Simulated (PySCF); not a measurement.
# Run report: C$_{4}$H$_{13}$GeN, NMR shielding calculation

System: C$_{4}$H$_{13}$GeN (GeH3(NEt2)), SMILES [H][Ge]([H])([H])[N](CC)CC.
Method: GIAO BHandHLYP/pcSseg-1 NMR shielding, non-relativistic, gas phase (PySCF 2.14.0).

The geometry comes from this level: GFN2-xTB. Figures and captions count atoms from 1; the log counts them from 0 in places.

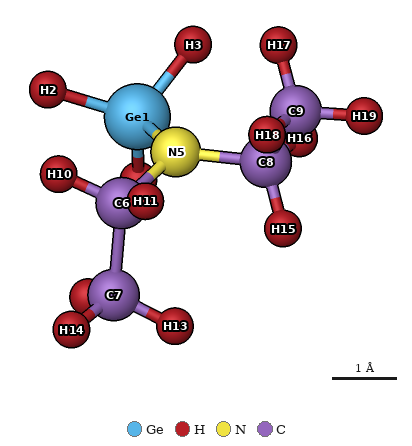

Fig. 1: The structure (ball-and-stick view, seen at a tilt; atoms are numbered from 1 in the order of the input). Sticks mark near contacts.

Key numbers:

```json
{"quantity": "outcome", "value": "converged"}
{"quantity": "total energy", "value": "−2291.575190 hartree"}
{"quantity": "HOMO", "value": "−7.26 eV"}
{"quantity": "LUMO", "value": "1.69 eV"}
{"quantity": "dipole moment", "value": "0.66 D"}
{"quantity": "isotropic shielding, Ge", "value": "1499.5 ppm"}
{"quantity": "isotropic shielding, H", "value": "27.3 to 31.2 ppm"}
{"quantity": "isotropic shielding, N", "value": "238.0 ppm"}
{"quantity": "isotropic shielding, C", "value": "141.5 to 171.4 ppm"}
{"quantity": "hardware", "value": "1 CPU thread, shared host"}
{"quantity": "wall time", "value": "26 s"}
{"quantity": "peak memory", "value": "0.79 GiB"}
```

Spin–orbit coupling is left out, which matters for the heavy atoms.

Input:
```
{"job": {"kind": "nmr", "xc": "BHandHLYP", "basis": "pcSseg-1", "pop": false}, "charge": 0, "multiplicity": 1}
Ge     0.876185     1.872600     0.651411
H      0.496501     2.126566     2.075390
H      2.358704     1.843368     0.456072
H      0.325061     3.001958    -0.195382
N      0.294738     0.197818     0.277634
C     -1.009921    -0.221876     0.744166
C     -2.174807     0.362567    -0.054379
C      0.793902    -0.503446    -0.890612
C      1.386344    -1.864538    -0.529123
H     -1.104157     0.099109     1.787155
H     -1.064015    -1.314170     0.723737
H     -2.141046     1.450720    -0.008368
H     -2.120609     0.058813    -1.097470
H     -3.121905     0.021623     0.356720
H      0.007001    -0.634714    -1.643738
H      1.581218     0.108398    -1.341590
H      2.161585    -1.737961     0.222618
H      0.625112    -2.529779    -0.129857
H      1.820296    -2.327794    -1.411834
```

The first line tells a small driver script what to run in PySCF; the rest is the geometry in Å.

Command:
```bash
OMP_NUM_THREADS=1 python <driver script> task.json out
```

What the program printed:
```
coarse grid: 65392 points
cycle   1  E = -2291.5184281669  dE = -1.197e-01  |g| = 7.513e-01  |ddm| = 3.718e+00
cycle   2  E = -2291.5322702788  dE = -1.384e-02  |g| = 6.348e-01  |ddm| = 7.080e-01
cycle   3  E = -2291.5739046439  dE = -4.163e-02  |g| = 8.410e-02  |ddm| = 4.177e-01
cycle   4  E = -2291.5748698475  dE = -9.652e-04  |g| = 4.034e-02  |ddm| = 8.503e-02
cycle   5  E = -2291.5752032107  dE = -3.334e-04  |g| = 5.100e-03  |ddm| = 3.893e-02
cycle   6  E = -2291.5752077732  dE = -4.563e-06  |g| = 1.432e-03  |ddm| = 5.294e-03
final grid: 138704 points
cycle   7  E = -2291.5751898740  dE = -2.221e-07  |g| = 1.163e-03  |ddm| = 2.308e-03
cycle   8  E = -2291.5751899566  dE = -8.263e-08  |g| = 1.016e-03  |ddm| = 1.463e-03
cycle   9  E = -2291.5751901515  dE = -1.949e-07  |g| = 6.500e-05  |ddm| = 6.450e-04
cycle  10  E = -2291.5751901522  dE = -7.140e-10  |g| = 1.404e-05  |ddm| = 5.104e-05
```

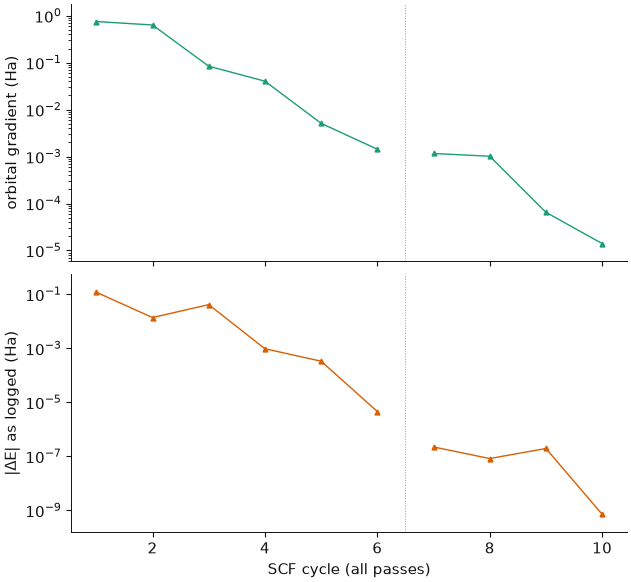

Fig. 2: Convergence of the self-consistent field: orbital gradient and size of the energy change against the SCF cycle. The dotted line marks the change from a coarse to the final integration grid. The first 6 cycles use a coarse grid, the final grid takes over at cycle 7, and the field converges after 10 cycles in all.

```
converged SCF energy = -2291.5751901522

GIAO shielding tensors (ppm)
atom      isotropic    diamagn.    paramagn.     s11        s22        s33       span
  0 Ge    1499.516    2756.795   -1257.279   1380.024   1414.514   1704.010    323.986
  1 H       27.880      30.647      -2.767     21.212     23.372     39.056     17.844
  2 H       27.859      30.624      -2.765     20.625     23.925     39.027     18.402
  3 H       27.283      30.106      -2.823     20.238     22.943     38.669     18.430
  4 N      238.016     332.050     -94.033    206.509    237.601    269.938     63.429
  5 C      141.516     242.827    -101.310    119.502    135.120    169.926     50.424
  6 C      171.372     248.252     -76.880    152.640    176.575    184.901     32.261
  7 C      141.682     243.425    -101.743    120.742    132.772    171.533     50.791
  8 C      169.089     245.996     -76.907    144.164    176.272    186.831     42.667
  9 H       29.141      32.057      -2.916     23.568     28.842     35.012     11.445
 10 H       28.967      32.313      -3.346     22.922     29.640     34.340     11.418
 11 H       31.008      31.310      -0.302     25.963     31.284     35.779      9.817
 12 H       30.419      31.469      -1.050     25.659     30.102     35.495      9.836
 13 H       31.180      29.310       1.870     26.812     27.744     38.984     12.171
 14 H       29.056      32.321      -3.265     23.523     29.650     33.994     10.472
 15 H       29.370      32.280      -2.910     22.778     30.584     34.747     11.969
 16 H       30.946      30.376       0.570     26.716     29.659     36.462      9.746
 17 H       30.344      30.915      -0.570     25.458     30.187     35.388      9.931
 18 H       31.157      28.822       2.335     26.675     27.874     38.922     12.247
```

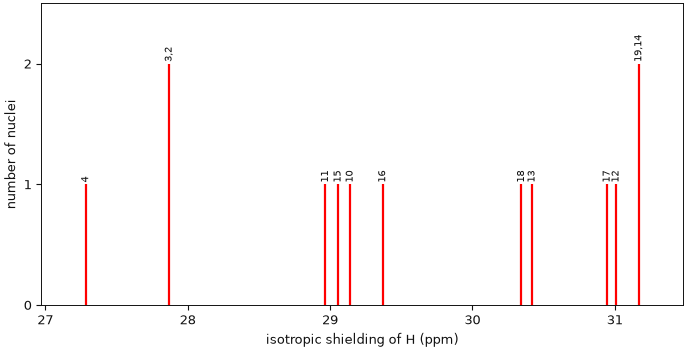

Fig. 3: Isotropic shieldings of the hydrogen nuclei in this fixed geometry, labelled by atom number; shielding grows to the right, so chemical shift grows to the left. The least shielded is H4 (27.3 ppm), the most shielded H14 (31.2 ppm).

Hardware: one thread of Arm Neoverse V1. The machine was shared with other jobs.
